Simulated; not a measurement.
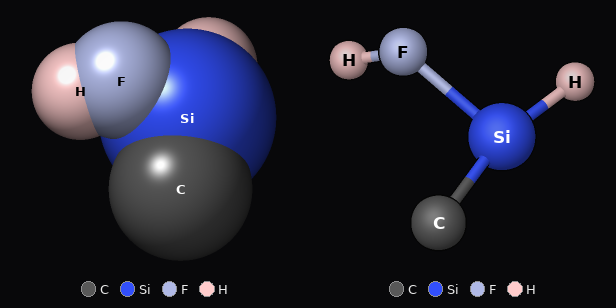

(Drawn from a calculation with the program.)

Both panels show the same species.

Charge +1, singlet.

Identify the structure.

The species is CH₂FSi⁺. This geometry has C1 symmetry. Coordination: 1 Si T-shaped; 1 F bent.

Time and hardware: the PBE0-D4/def2-TZVP run behind this (5 atoms in its input) took 14 s of wall time on 2 threads of Arm Neoverse V2. The host was shared, so the time is rough. The program was a development build.
